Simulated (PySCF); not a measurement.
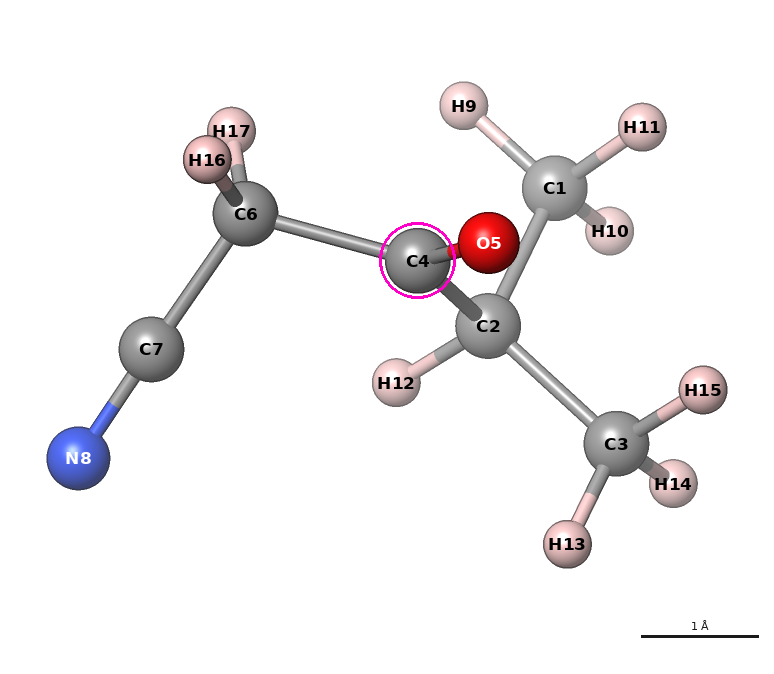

Orthographic view. Atoms fade into the background with distance from the viewer. Geometry: an end point of a reaction path computed with GFN2-xTB.

> Which atoms are bonded to the circled atom?

The circled atom is C4; it is bonded to C2, O5, C6.

> Of C6 and H16, which is nearer the viewer?

H16; the bond to C6 points away from the viewer, so it looks shorter than its 1.09 Å.

> What is the shortest path along bonds from the circled atom to H10?

C4–C2–C1–H10, 3 bonds; through space the two are 3.41 Å apart.

> Which atom is farthest from the viewer?

H10, 2.1 Å behind the mean position.

Cost: the PBE0/pcSseg-1 NMR shielding run behind this (17 atoms in its input) took 23 s of wall time on one thread of Arm Neoverse V1, with a peak memory of 0.83 GiB. The host was shared with other jobs.
